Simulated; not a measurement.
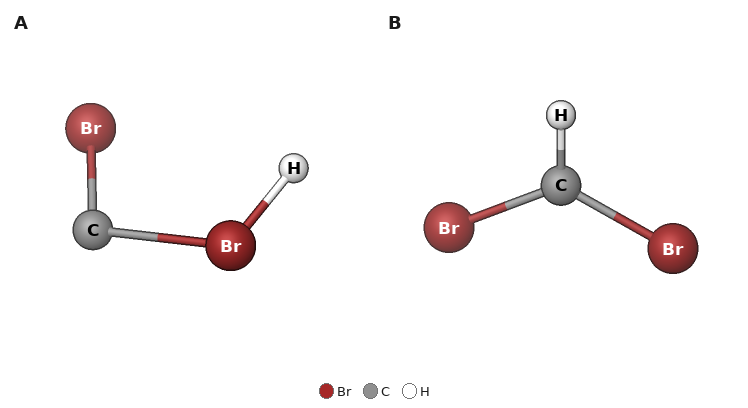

2 stationary structures of one formula. The species has charge +1 and is a spin singlet. Geometries: PBE0-D4/def2-TZVP. Electronic energies: RHF-CCSD(T) (frozen core)/def2-TZVPP, without zero-point energy. No frequency run is at hand to confirm each as a minimum.

### Which is lowest in energy, and by how much?

B is lowest; A lies 2.802 eV above it (Cs).

Give E(B) − E(A) in eV at these levels too: B3LYP-D4/def2-TZVPP; ωB97M-V/def2-TZVPP; PBE0-D4/def2-TZVP; PBE0-D4/def2-TZVPP; r2SCAN-D4/def2-TZVPP; PBE-D4/def2-TZVPP; RHF-CCSD(T) (frozen core)/def2-TZVPP.

```
                               level  E(B) − E(A) (eV)
                 B3LYP-D4/def2-TZVPP            −2.835
                  ωB97M-V/def2-TZVPP            −2.870
                   PBE0-D4/def2-TZVP            −2.946
                  PBE0-D4/def2-TZVPP            −2.940
                r2SCAN-D4/def2-TZVPP            −2.837
                   PBE-D4/def2-TZVPP            −2.769
RHF-CCSD(T) (frozen core)/def2-TZVPP            −2.802
```

Run times: 14 timed runs behind this (inputs of 4 atoms) needed 1.3 to 28 s of wall time each (median 2.9 s), on 2 threads of Intel Xeon Platinum 8259CL. For example: PBE-D4/def2-TZVPP (2 runs), 1.3 to 1.5 s each; PBE0-D4/def2-TZVP, 28 s. This isn't a like-for-like benchmark. The hosts were shared, and the program was a development build.
